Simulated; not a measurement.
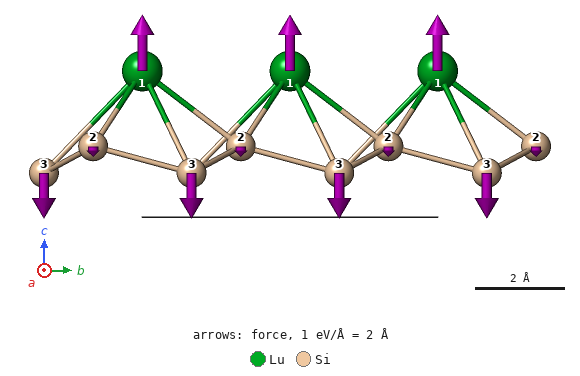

Starting geometry of a slab of composition LuSi2 (coarse preliminary run) with the computed forces as purple arrows. The picture is a ball-and-stick view of the 2 × 2 repeat of the cell, outlined in the plane, without the vacuum, seen along the a axis.

Method: DFT PBE+D3(BJ), scalar-relativistic, plane waves, PAW. (plane-wave cutoff 420 eV; k-point mesh 6 × 6 × 1; occupations gaussian; smearing width 0.1 eV; no spin polarisation; cell and atoms relaxed; force threshold 0.05 eV/Å; at most 80 steps)

Is this structure relaxed? If not, where do the atoms go?

It isn't relaxed: the largest force vector, on Lu1, is 0.64 eV/Å. The atoms end up moving mostly along the starting forces (cosine between the two patterns 0.88). Si3 moves most relative to the cell and the layer's centre: 0.22 Å along the normal (−c). Largest moves by element: Si 0.22 Å, Lu 0.15 Å. In the plane the drawn cell goes a 7.700 → 7.465 Å (−3.1 %), b 7.700 → 7.465 Å (−3.1 %). Some distances before and after: Lu1–Si3 3.199 → 3.435 Å, Si2–Si3 2.302 → 2.332 Å. Bond angles that change, for instance: Lu1–Si3–Si2 118.9° → 106.4°, Si3–Lu1–Si3 74.0° → 65.8°, Lu1–Si3–Lu1 74.0° → 65.8°. After 6 accepted moves (8 points after the start) the energy has fallen by 0.118 eV per cell of the calculation. The largest force component goes from 0.64 to 0.0011 eV/Å. The SCF was repeated twice at an unchanged geometry on a basis and grid sized afresh for the cell, which shifted the energy by 0.7 meV per cell of the calculation at most. The run took 68 s on 2 threads of Arm Neoverse N1, with other jobs on the host, peak memory 0.54 GiB.
